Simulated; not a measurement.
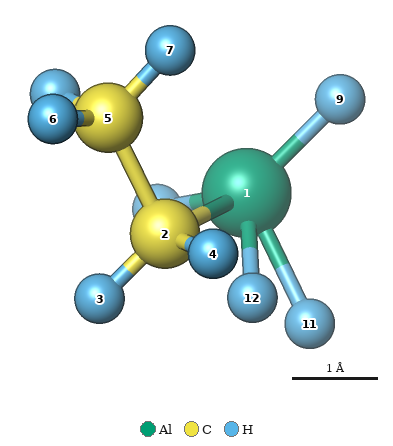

**Figure 1.** The starting structure (ball-and-stick view, seen at a tilt; atoms are numbered from 1 in the order of the input). Sticks mark near contacts.

**C₂H₉Al: molecular dynamics (part 1 of 3)**

System: C₂H₉Al.
Method: RKS PBE0/6-31G*.

It belongs to a series of runs on one base structure; here: dynamics from the highest image of the converged band. Figures and captions count atoms from 1; the log counts them from 0 in places.

## Input file
```yaml
crystal:
  periodic: [false, false, false]
  atoms:
    - { symbol: Al, position_ang: [-0.133109, -0.121758, 0.219705] }
    - { symbol: C, position_ang: [0.037341, -0.176207, 2.367029] }
    - { symbol: H, position_ang: [-0.910248, -0.418558, 2.86468] }
    - { symbol: H, position_ang: [0.825878, -0.746897, 2.875376] }
    - { symbol: C, position_ang: [0.337247, 1.326181, 2.552936] }
    - { symbol: H, position_ang: [0.384572, 1.58322, 3.619241] }
    - { symbol: H, position_ang: [1.296686, 1.608764, 2.10662] }
    - { symbol: H, position_ang: [-0.441126, 1.958554, 2.107608] }
    - { symbol: H, position_ang: [1.266572, 0.226592, -0.433064] }
    - { symbol: H, position_ang: [-1.597039, 0.357875, -0.144625] }
    - { symbol: H, position_ang: [-0.169969, -1.853415, 0.467001] }
    - { symbol: H, position_ang: [-0.053905, -1.298052, 1.37319] }
basis:
  gaussian: { orbitals: "6-31G*" }
hamiltonian:
  xc: pbe0
md:
  timestep: 0.5
  n_steps: 200
  ensemble: nve
  temperature: 300.0
  initial_velocities: maxwell_boltzmann
  seed: 4731
```

Hardware: 1 thread of Arm Neoverse V1, 24 GiB of memory available, shared host.

Launch command:
```bash
dft run input.yaml --threads 1 --pin off --max-ram 2048MiB --backend cpu --events-out ev --progress --plain --runs-dir out
```

## Log
```
Engine: dft, aarch64-unknown-linux-gnu
Functional definition: PBE0
  parameter a = 0.25
  parameter kappa = 0.804
  parameter beta = 0.06672455060314922
  exchange = (1 - a)*pbe_x(kappa = kappa, mu = beta*pi^2/3) + a*exact_x
  correlation = pbe_c(beta = beta)
807 factors; integrals over basis functions are off by at most 6.3e-4 eV
mean field evaluation 1: about -8804.4350 eV, gradient 4.2e1 eV
mean field evaluation 2: about -8801.1492 eV, gradient 5.4e1 eV
mean field evaluation 4: about -8808.8155 eV, gradient 1.4e0 eV
mean field evaluation 8: about -8808.8306 eV, gradient 1.0e-2 eV
mean field -8808.83058795 eV, -323.7185532674 hartree, gradient 5.7e-6 eV, S^2 0.000000; 0 other end points of the search recorded, 0 dependent functions left out
the calculation of the forces begins
reference -8808.83061872 eV, -323.7185543979 hartree; 17, 17 occupied and 50, 50 virtual orbitals, 807 factors
md step     0: t =     0.00 fs  T =   300.0 K  F+E_penalty+E_count = -8808.83058795 eV  E_kin = 0.387780 eV  conserved = -8808.44280796 eV  (23 SCF iters)
these checks for a lower state are left out or cut short: starts, cluster_reference, orbital_swaps, neighbouring_geometries, increment
807 factors; integrals over basis functions are off by at most 6.2e-4 eV
mean field evaluation 16: about -8808.8095 eV, gradient 2.8e-3 eV
mean field -8808.81970803 eV, -323.7181534377 hartree, gradient 5.9e-5 eV, S^2 0.000000; 0 other end points of the search recorded, 0 dependent functions left out
the calculation of the forces begins
reference -8808.81973882 eV, -323.7181545691 hartree; 17, 17 occupied and 50, 50 virtual orbitals, 807 factors
md step     1: t =     0.50 fs  T =   291.8 K  F+E_penalty+E_count = -8808.81970803 eV  E_kin = 0.377170 eV  conserved = -8808.44253844 eV  (24 SCF iters)
[... from here on the SCF iterations and repeated set-up lines of each step are left out, up to the last step ...]
md step     2: t =     1.00 fs  T =   269.7 K  F+E_penalty+E_count = -8808.79064947 eV  E_kin = 0.348611 eV  conserved = -8808.44203812 eV  (24 SCF iters)
md step     3: t =     1.50 fs  T =   239.4 K  F+E_penalty+E_count = -8808.75095547 eV  E_kin = 0.309484 eV  conserved = -8808.44147117 eV  (24 SCF iters)
md step     4: t =     2.00 fs  T =   207.6 K  F+E_penalty+E_count = -8808.70937730 eV  E_kin = 0.268393 eV  conserved = -8808.44098390 eV  (24 SCF iters)
md step     5: t =     2.50 fs  T =   180.2 K  F+E_penalty+E_count = -8808.67354688 eV  E_kin = 0.232872 eV  conserved = -8808.44067538 eV  (21 SCF iters)
md step     6: t =     3.00 fs  T =   160.7 K  F+E_penalty+E_count = -8808.64836775 eV  E_kin = 0.207784 eV  conserved = -8808.44058391 eV  (22 SCF iters)
md step     7: t =     3.50 fs  T =   150.6 K  F+E_penalty+E_count = -8808.63535319 eV  E_kin = 0.194661 eV  conserved = -8808.44069256 eV  (22 SCF iters)
md step     8: t =     4.00 fs  T =   148.5 K  F+E_penalty+E_count = -8808.63285040 eV  E_kin = 0.191903 eV  conserved = -8808.44094765 eV  (22 SCF iters)
md step     9: t =     4.50 fs  T =   151.3 K  F+E_penalty+E_count = -8808.63687665 eV  E_kin = 0.195598 eV  conserved = -8808.44127898 eV  (24 SCF iters)
md step    10: t =     5.00 fs  T =   155.2 K  F+E_penalty+E_count = -8808.64227001 eV  E_kin = 0.200663 eV  conserved = -8808.44160748 eV  (24 SCF iters)
md step    11: t =     5.50 fs  T =   156.4 K  F+E_penalty+E_count = -8808.64400887 eV  E_kin = 0.202166 eV  conserved = -8808.44184322 eV  (24 SCF iters)
md step    12: t =     6.00 fs  T =   152.2 K  F+E_penalty+E_count = -8808.63867843 eV  E_kin = 0.196788 eV  conserved = -8808.44189019 eV  (24 SCF iters)
md step    13: t =     6.50 fs  T =   142.6 K  F+E_penalty+E_count = -8808.62595467 eV  E_kin = 0.184278 eV  conserved = -8808.44167654 eV  (24 SCF iters)
md step    14: t =     7.00 fs  T =   130.3 K  F+E_penalty+E_count = -8808.60960225 eV  E_kin = 0.168387 eV  conserved = -8808.44121554 eV  (24 SCF iters)
md step    15: t =     7.50 fs  T =   121.0 K  F+E_penalty+E_count = -8808.59709948 eV  E_kin = 0.156442 eV  conserved = -8808.44065741 eV  (24 SCF iters)
md step    16: t =     8.00 fs  T =   121.4 K  F+E_penalty+E_count = -8808.59720613 eV  E_kin = 0.156943 eV  conserved = -8808.44026279 eV  (24 SCF iters)
md step    17: t =     8.50 fs  T =   135.9 K  F+E_penalty+E_count = -8808.61598863 eV  E_kin = 0.175726 eV  conserved = -8808.44026234 eV  (24 SCF iters)
md step    18: t =     9.00 fs  T =   164.6 K  F+E_penalty+E_count = -8808.65341333 eV  E_kin = 0.212725 eV  conserved = -8808.44068823 eV  (24 SCF iters)
md step    19: t =     9.50 fs  T =   202.4 K  F+E_penalty+E_count = -8808.70291683 eV  E_kin = 0.261580 eV  conserved = -8808.44133693 eV  (23 SCF iters)
md step    20: t =    10.00 fs  T =   241.8 K  F+E_penalty+E_count = -8808.75446880 eV  E_kin = 0.312562 eV  conserved = -8808.44190674 eV  (24 SCF iters)
md step    21: t =    10.50 fs  T =   276.2 K  F+E_penalty+E_count = -8808.79914853 eV  E_kin = 0.356965 eV  conserved = -8808.44218345 eV  (24 SCF iters)
md step    22: t =    11.00 fs  T =   302.0 K  F+E_penalty+E_count = -8808.83251400 eV  E_kin = 0.390383 eV  conserved = -8808.44213065 eV  (24 SCF iters)
md step    23: t =    11.50 fs  T =   319.9 K  F+E_penalty+E_count = -8808.85533371 eV  E_kin = 0.413469 eV  conserved = -8808.44186449 eV  (24 SCF iters)
md step    24: t =    12.00 fs  T =   333.0 K  F+E_penalty+E_count = -8808.87196050 eV  E_kin = 0.430389 eV  conserved = -8808.44157178 eV  (23 SCF iters)
md step    25: t =    12.50 fs  T =   345.2 K  F+E_penalty+E_count = -8808.88756075 eV  E_kin = 0.446143 eV  conserved = -8808.44141787 eV  (24 SCF iters)
md step    26: t =    13.00 fs  T =   359.1 K  F+E_penalty+E_count = -8808.90560186 eV  E_kin = 0.464133 eV  conserved = -8808.44146899 eV  (24 SCF iters)
md step    27: t =    13.50 fs  T =   375.3 K  F+E_penalty+E_count = -8808.92680103 eV  E_kin = 0.485155 eV  conserved = -8808.44164556 eV  (24 SCF iters)
md step    28: t =    14.00 fs  T =   393.4 K  F+E_penalty+E_count = -8808.95020584 eV  E_kin = 0.508459 eV  conserved = -8808.44174655 eV  (22 SCF iters)
md step    29: t =    14.50 fs  T =   413.4 K  F+E_penalty+E_count = -8808.97596579 eV  E_kin = 0.534381 eV  conserved = -8808.44158466 eV  (22 SCF iters)
md step    30: t =    15.00 fs  T =   438.3 K  F+E_penalty+E_count = -8809.00779508 eV  E_kin = 0.566610 eV  conserved = -8808.44118459 eV  (21 SCF iters)
md step    31: t =    15.50 fs  T =   473.1 K  F+E_penalty+E_count = -8809.05233910 eV  E_kin = 0.611467 eV  conserved = -8808.44087199 eV  (22 SCF iters)
md step    32: t =    16.00 fs  T =   520.9 K  F+E_penalty+E_count = -8809.11441797 eV  E_kin = 0.673366 eV  conserved = -8808.44105150 eV  (23 SCF iters)
md step    33: t =    16.50 fs  T =   579.9 K  F+E_penalty+E_count = -8809.19142136 eV  E_kin = 0.749630 eV  conserved = -8808.44179091 eV  (23 SCF iters)
md step    34: t =    17.00 fs  T =   642.1 K  F+E_penalty+E_count = -8809.27258658 eV  E_kin = 0.829918 eV  conserved = -8808.44266831 eV  (24 SCF iters)
md step    35: t =    17.50 fs  T =   697.8 K  F+E_penalty+E_count = -8809.34511238 eV  E_kin = 0.901992 eV  conserved = -8808.44312009 eV  (24 SCF iters)
md step    36: t =    18.00 fs  T =   742.2 K  F+E_penalty+E_count = -8809.40223989 eV  E_kin = 0.959313 eV  conserved = -8808.44292672 eV  (24 SCF iters)
md step    37: t =    18.50 fs  T =   776.8 K  F+E_penalty+E_count = -8809.44644594 eV  E_kin = 1.004081 eV  conserved = -8808.44236513 eV  (24 SCF iters)
md step    38: t =    19.00 fs  T =   807.3 K  F+E_penalty+E_count = -8809.48550757 eV  E_kin = 1.043568 eV  conserved = -8808.44193914 eV  (23 SCF iters)
md step    39: t =    19.50 fs  T =   838.1 K  F+E_penalty+E_count = -8809.52525683 eV  E_kin = 1.083300 eV  conserved = -8808.44195700 eV  (24 SCF iters)
md step    40: t =    20.00 fs  T =   868.6 K  F+E_penalty+E_count = -8809.56507737 eV  E_kin = 1.122753 eV  conserved = -8808.44232459 eV  (24 SCF iters)
md step    41: t =    20.50 fs  T =   894.7 K  F+E_penalty+E_count = -8809.59919184 eV  E_kin = 1.156500 eV  conserved = -8808.44269199 eV  (23 SCF iters)
md step    42: t =    21.00 fs  T =   912.1 K  F+E_penalty+E_count = -8809.62176506 eV  E_kin = 1.179012 eV  conserved = -8808.44275280 eV  (23 SCF iters)
md step    43: t =    21.50 fs  T =   919.9 K  F+E_penalty+E_count = -8809.63152563 eV  E_kin = 1.189101 eV  conserved = -8808.44242481 eV  (23 SCF iters)
md step    44: t =    22.00 fs  T =   921.6 K  F+E_penalty+E_count = -8809.63314217 eV  E_kin = 1.191301 eV  conserved = -8808.44184105 eV  (23 SCF iters)
md step    45: t =    22.50 fs  T =   923.8 K  F+E_penalty+E_count = -8809.63531273 eV  E_kin = 1.194066 eV  conserved = -8808.44124654 eV  (22 SCF iters)
md step    46: t =    23.00 fs  T =   933.1 K  F+E_penalty+E_count = -8809.64705388 eV  E_kin = 1.206165 eV  conserved = -8808.44088895 eV  (22 SCF iters)
md step    47: t =    23.50 fs  T =   953.9 K  F+E_penalty+E_count = -8809.67388971 eV  E_kin = 1.232958 eV  conserved = -8808.44093205 eV  (23 SCF iters)
md step    48: t =    24.00 fs  T =   985.5 K  F+E_penalty+E_count = -8809.71531635 eV  E_kin = 1.273915 eV  conserved = -8808.44140151 eV  (24 SCF iters)
md step    49: t =    24.50 fs  T =  1022.9 K  F+E_penalty+E_count = -8809.76441873 eV  E_kin = 1.322251 eV  conserved = -8808.44216820 eV  (24 SCF iters)
md step    50: t =    25.00 fs  T =  1057.5 K  F+E_penalty+E_count = -8809.80989384 eV  E_kin = 1.366919 eV  conserved = -8808.44297447 eV  (23 SCF iters)
md step    51: t =    25.50 fs  T =  1080.4 K  F+E_penalty+E_count = -8809.84004711 eV  E_kin = 1.396544 eV  conserved = -8808.44350336 eV  (23 SCF iters)
md step    52: t =    26.00 fs  T =  1086.3 K  F+E_penalty+E_count = -8809.84761120 eV  E_kin = 1.404107 eV  conserved = -8808.44350435 eV  (23 SCF iters)
md step    53: t =    26.50 fs  T =  1075.7 K  F+E_penalty+E_count = -8809.83339786 eV  E_kin = 1.390437 eV  conserved = -8808.44296085 eV  (23 SCF iters)
md step    54: t =    27.00 fs  T =  1055.4 K  F+E_penalty+E_count = -8809.80634254 eV  E_kin = 1.364169 eV  conserved = -8808.44217352 eV  (23 SCF iters)
md step    55: t =    27.50 fs  T =  1034.6 K  F+E_penalty+E_count = -8809.77893324 eV  E_kin = 1.337350 eV  conserved = -8808.44158280 eV  (23 SCF iters)
md step    56: t =    28.00 fs  T =  1020.7 K  F+E_penalty+E_count = -8809.76072729 eV  E_kin = 1.319321 eV  conserved = -8808.44140591 eV  (24 SCF iters)
md step    57: t =    28.50 fs  T =  1016.2 K  F+E_penalty+E_count = -8809.75501604 eV  E_kin = 1.313510 eV  conserved = -8808.44150643 eV  (24 SCF iters)
md step    58: t =    29.00 fs  T =  1020.2 K  F+E_penalty+E_count = -8809.76042614 eV  E_kin = 1.318748 eV  conserved = -8808.44167778 eV  (24 SCF iters)
md step    59: t =    29.50 fs  T =  1030.3 K  F+E_penalty+E_count = -8809.77370728 eV  E_kin = 1.331785 eV  conserved = -8808.44192276 eV  (23 SCF iters)
md step    60: t =    30.00 fs  T =  1042.6 K  F+E_penalty+E_count = -8809.78996357 eV  E_kin = 1.347623 eV  conserved = -8808.44234031 eV  (24 SCF iters)
md step    61: t =    30.50 fs  T =  1051.2 K  F+E_penalty+E_count = -8809.80168540 eV  E_kin = 1.358826 eV  conserved = -8808.44285974 eV  (23 SCF iters)
md step    62: t =    31.00 fs  T =  1049.7 K  F+E_penalty+E_count = -8809.80006456 eV  E_kin = 1.356842 eV  conserved = -8808.44322295 eV  (22 SCF iters)
md step    63: t =    31.50 fs  T =  1033.3 K  F+E_penalty+E_count = -8809.77886091 eV  E_kin = 1.335665 eV  conserved = -8808.44319614 eV  (23 SCF iters)
md step    64: t =    32.00 fs  T =  1002.0 K  F+E_penalty+E_count = -8809.73791778 eV  E_kin = 1.295184 eV  conserved = -8808.44273338 eV  (23 SCF iters)
md step    65: t =    32.50 fs  T =   960.8 K  F+E_penalty+E_count = -8809.68393139 eV  E_kin = 1.241958 eV  conserved = -8808.44197336 eV  (23 SCF iters)
md step    66: t =    33.00 fs  T =   918.5 K  F+E_penalty+E_count = -8809.62838045 eV  E_kin = 1.187230 eV  conserved = -8808.44115049 eV  (23 SCF iters)
md step    67: t =    33.50 fs  T =   884.6 K  F+E_penalty+E_count = -8809.58389911 eV  E_kin = 1.143396 eV  conserved = -8808.44050336 eV  (23 SCF iters)
md step    68: t =    34.00 fs  T =   866.7 K  F+E_penalty+E_count = -8809.56051746 eV  E_kin = 1.120310 eV  conserved = -8808.44020788 eV  (22 SCF iters)
md step    69: t =    34.50 fs  T =   868.4 K  F+E_penalty+E_count = -8809.56286257 eV  E_kin = 1.122526 eV  conserved = -8808.44033684 eV  (22 SCF iters)
md step    70: t =    35.00 fs  T =   888.2 K  F+E_penalty+E_count = -8809.58896592 eV  E_kin = 1.148107 eV  conserved = -8808.44085853 eV  (22 SCF iters)
md step    71: t =    35.50 fs  T =   919.9 K  F+E_penalty+E_count = -8809.63073139 eV  E_kin = 1.189063 eV  conserved = -8808.44166832 eV  (22 SCF iters)
md step    72: t =    36.00 fs  T =   953.9 K  F+E_penalty+E_count = -8809.67562894 eV  E_kin = 1.233010 eV  conserved = -8808.44261929 eV  (22 SCF iters)
md step    73: t =    36.50 fs  T =   979.1 K  F+E_penalty+E_count = -8809.70915229 eV  E_kin = 1.265630 eV  conserved = -8808.44352233 eV  (22 SCF iters)
md step    74: t =    37.00 fs  T =   985.5 K  F+E_penalty+E_count = -8809.71797406 eV  E_kin = 1.273847 eV  conserved = -8808.44412671 eV  (22 SCF iters)
md step    75: t =    37.50 fs  T =   966.9 K  F+E_penalty+E_count = -8809.69395807 eV  E_kin = 1.249819 eV  conserved = -8808.44413860 eV  (22 SCF iters)
md step    76: t =    38.00 fs  T =   924.7 K  F+E_penalty+E_count = -8809.63855559 eV  E_kin = 1.195205 eV  conserved = -8808.44335102 eV  (22 SCF iters)
md step    77: t =    38.50 fs  T =   869.3 K  F+E_penalty+E_count = -8809.56553494 eV  E_kin = 1.123664 eV  conserved = -8808.44187064 eV  (21 SCF iters)
md step    78: t =    39.00 fs  T =   818.9 K  F+E_penalty+E_count = -8809.49881403 eV  E_kin = 1.058565 eV  conserved = -8808.44024949 eV  (22 SCF iters)
md step    79: t =    39.50 fs  T =   792.6 K  F+E_penalty+E_count = -8809.46380456 eV  E_kin = 1.024533 eV  conserved = -8808.43927199 eV  (23 SCF iters)
md step    80: t =    40.00 fs  T =   801.6 K  F+E_penalty+E_count = -8809.47562650 eV  E_kin = 1.036176 eV  conserved = -8808.43945072 eV  (22 SCF iters)
md step    81: t =    40.50 fs  T =   843.9 K  F+E_penalty+E_count = -8809.53148852 eV  E_kin = 1.090819 eV  conserved = -8808.44066954 eV  (23 SCF iters)
md step    82: t =    41.00 fs  T =   905.2 K  F+E_penalty+E_count = -8809.61236832 eV  E_kin = 1.170072 eV  conserved = -8808.44229603 eV  (23 SCF iters)
md step    83: t =    41.50 fs  T =   966.2 K  F+E_penalty+E_count = -8809.69247193 eV  E_kin = 1.248862 eV  conserved = -8808.44360965 eV  (23 SCF iters)
md step    84: t =    42.00 fs  T =  1010.5 K  F+E_penalty+E_count = -8809.75029302 eV  E_kin = 1.306122 eV  conserved = -8808.44417139 eV  (23 SCF iters)
md step    85: t =    42.50 fs  T =  1030.3 K  F+E_penalty+E_count = -8809.77566752 eV  E_kin = 1.331733 eV  conserved = -8808.44393472 eV  (23 SCF iters)
md step    86: t =    43.00 fs  T =  1027.2 K  F+E_penalty+E_count = -8809.77090180 eV  E_kin = 1.327761 eV  conserved = -8808.44314039 eV  (24 SCF iters)
md step    87: t =    43.50 fs  T =  1009.7 K  F+E_penalty+E_count = -8809.74732877 eV  E_kin = 1.305184 eV  conserved = -8808.44214517 eV  (24 SCF iters)
md step    88: t =    44.00 fs  T =   989.2 K  F+E_penalty+E_count = -8809.71985839 eV  E_kin = 1.278582 eV  conserved = -8808.44127688 eV  (24 SCF iters)
md step    89: t =    44.50 fs  T =   975.6 K  F+E_penalty+E_count = -8809.70181394 eV  E_kin = 1.261072 eV  conserved = -8808.44074238 eV  (24 SCF iters)
md step    90: t =    45.00 fs  T =   975.5 K  F+E_penalty+E_count = -8809.70155659 eV  E_kin = 1.260959 eV  conserved = -8808.44059790 eV  (24 SCF iters)
md step    91: t =    45.50 fs  T =   990.7 K  F+E_penalty+E_count = -8809.72141982 eV  E_kin = 1.280634 eV  conserved = -8808.44078583 eV  (24 SCF iters)
md step    92: t =    46.00 fs  T =  1019.1 K  F+E_penalty+E_count = -8809.75844941 eV  E_kin = 1.317240 eV  conserved = -8808.44120974 eV  (23 SCF iters)
md step    93: t =    46.50 fs  T =  1055.3 K  F+E_penalty+E_count = -8809.80585773 eV  E_kin = 1.364064 eV  conserved = -8808.44179389 eV  (23 SCF iters)
md step    94: t =    47.00 fs  T =  1092.2 K  F+E_penalty+E_count = -8809.85431695 eV  E_kin = 1.411831 eV  conserved = -8808.44248567 eV  (23 SCF iters)
md step    95: t =    47.50 fs  T =  1121.6 K  F+E_penalty+E_count = -8809.89300597 eV  E_kin = 1.449797 eV  conserved = -8808.44320914 eV  (23 SCF iters)
md step    96: t =    48.00 fs  T =  1135.1 K  F+E_penalty+E_count = -8809.91105316 eV  E_kin = 1.467249 eV  conserved = -8808.44380372 eV  (23 SCF iters)
md step    97: t =    48.50 fs  T =  1126.6 K  F+E_penalty+E_count = -8809.90020473 eV  E_kin = 1.456202 eV  conserved = -8808.44400288 eV  (23 SCF iters)
md step    98: t =    49.00 fs  T =  1095.0 K  F+E_penalty+E_count = -8809.85889201 eV  E_kin = 1.415373 eV  conserved = -8808.44351931 eV  (23 SCF iters)
md step    99: t =    49.50 fs  T =  1047.5 K  F+E_penalty+E_count = -8809.79625242 eV  E_kin = 1.353977 eV  conserved = -8808.44227520 eV  (24 SCF iters)
md step   100: t =    50.00 fs  T =   999.6 K  F+E_penalty+E_count = -8809.73268754 eV  E_kin = 1.292028 eV  conserved = -8808.44065959 eV  (24 SCF iters)
md step   101: t =    50.50 fs  T =   970.1 K  F+E_penalty+E_count = -8809.69346234 eV  E_kin = 1.253957 eV  conserved = -8808.43950573 eV  (24 SCF iters)
md step   102: t =    51.00 fs  T =   972.1 K  F+E_penalty+E_count = -8809.69616336 eV  E_kin = 1.256591 eV  conserved = -8808.43957199 eV  (24 SCF iters)
md step   103: t =    51.50 fs  T =  1004.8 K  F+E_penalty+E_count = -8809.73967110 eV  E_kin = 1.298775 eV  conserved = -8808.44089562 eV  (25 SCF iters)
md step   104: t =    52.00 fs  T =  1052.9 K  F+E_penalty+E_count = -8809.80371506 eV  E_kin = 1.360994 eV  conserved = -8808.44272064 eV  (24 SCF iters)
md step   105: t =    52.50 fs  T =  1095.4 K  F+E_penalty+E_count = -8809.85997396 eV  E_kin = 1.415876 eV  conserved = -8808.44409807 eV  (24 SCF iters)
md step   106: t =    53.00 fs  T =  1115.4 K  F+E_penalty+E_count = -8809.88629808 eV  E_kin = 1.441792 eV  conserved = -8808.44450600 eV  (24 SCF iters)
md step   107: t =    53.50 fs  T =  1107.1 K  F+E_penalty+E_count = -8809.87499813 eV  E_kin = 1.431001 eV  conserved = -8808.44399720 eV  (24 SCF iters)
```

The PBE0/6-31G* dynamics run behind this (12 atoms in its input) needed 9.3 min of wall time on one thread of Arm Neoverse V1. The machine was shared, and the program was a development build.
